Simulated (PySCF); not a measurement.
## Electronic structure of C₃H₁₂N₂Si₂ (SMILES [SiH3]C[SiH]1NCCN1) in real space

```xyz
19

Si    2.5214    0.1196    0.3906
C     1.6282   -1.0226   -0.8301
Si   -0.2576   -0.8455   -0.8956
N    -1.1598   -0.9386    0.5682
C    -1.6784    0.3558    0.9519
C    -1.8405    1.1443   -0.3444
N    -0.6950    0.8008   -1.1568
H     2.0299   -0.1011    1.7571
H     2.3426    1.5268    0.0296
H     3.9581   -0.1916    0.3750
H     2.0259   -0.8608   -1.8302
H     1.8492   -2.0610   -0.5878
H    -0.8521   -1.8416   -1.8080
H    -0.9070   -1.5198    1.3489
H    -0.9865    0.8867    1.6205
H    -2.6397    0.2464    1.4654
H    -2.7837    0.8587   -0.8305
H    -1.8622    2.2209   -0.1502
H    -0.7025    1.2318   -2.0659
```

Geometry: GFN2-xTB.

Theory: CAM-B3LYP/def2-SVPD, SCF density, gas phase (PySCF).

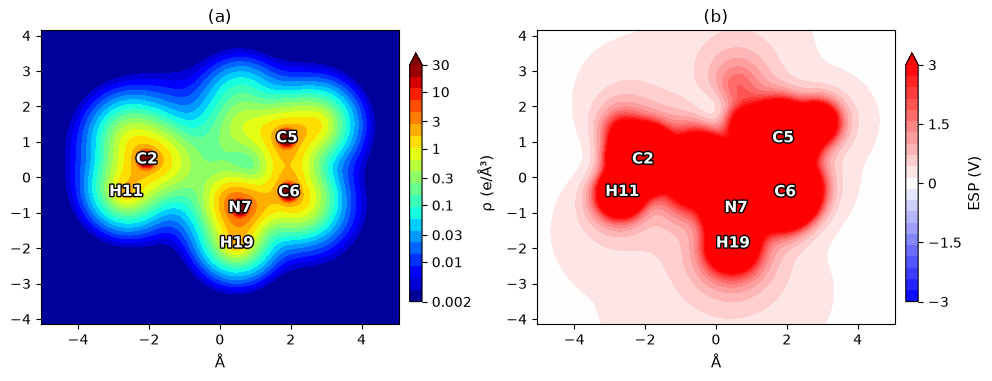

Figure 1. (a) electron density; (b) electrostatic potential on the plane of atoms C5, C6 and N7.

> Read the bonding off the picture.

The plane passes through C, N and H nuclei.
C–N (1.45 Å): ρ is about 1.9 e/Å³ halfway.
C–C (1.53 Å): ρ is about 1.7 e/Å³ halfway.
N–H (1.01 Å): the density is about 2.8 e/Å³ at the midpoint.
C–H (1.09 Å): the density is about 1.9 e/Å³ at the midpoint.
The potential has no marked negative region in this plane.

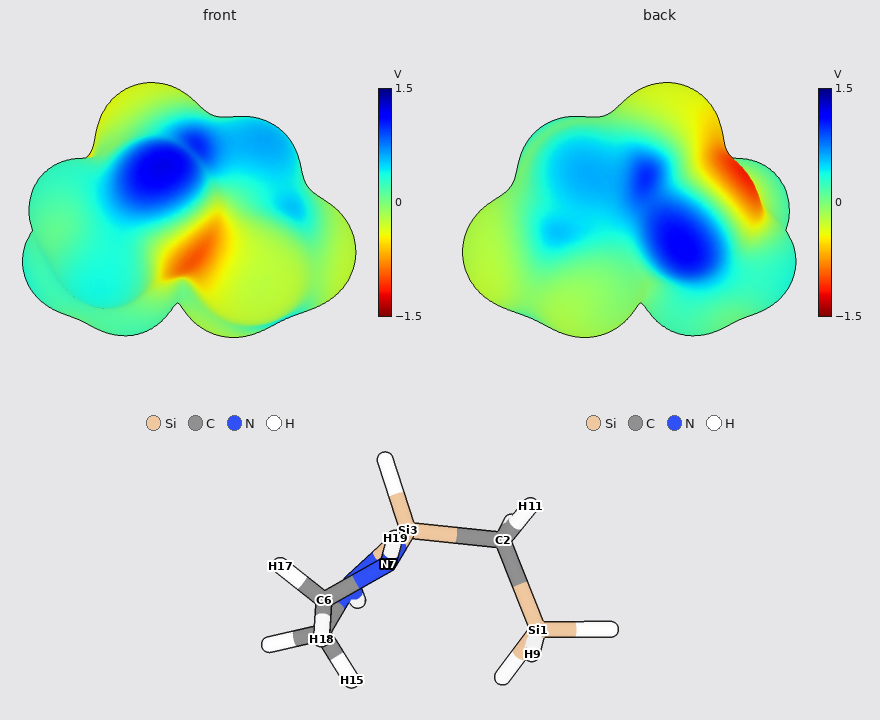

Figure 2. The electrostatic potential painted on the density surface at 0.001 e/bohr³, seen from the front and from behind; the colour scale runs from red (negative) to blue (positive). The bare structure is drawn below in the same view.

> Which sites attract a positive test charge, and which a negative one?

A positive charge is drawn to the negative regions and a negative charge to the positive ones. The most negative region (about −1.1 V) lies over N4, the most positive (about +1.2 V) over H14 and H19. N4 is a likely acceptor of a hydrogen bond.

The TDDFT CAM-B3LYP/def2-SVPD run behind this (19 atoms in its input) took 2.2 min of wall time on one thread of Arm Neoverse N1, with a peak memory of 1.1 GiB. The host was shared with other jobs.
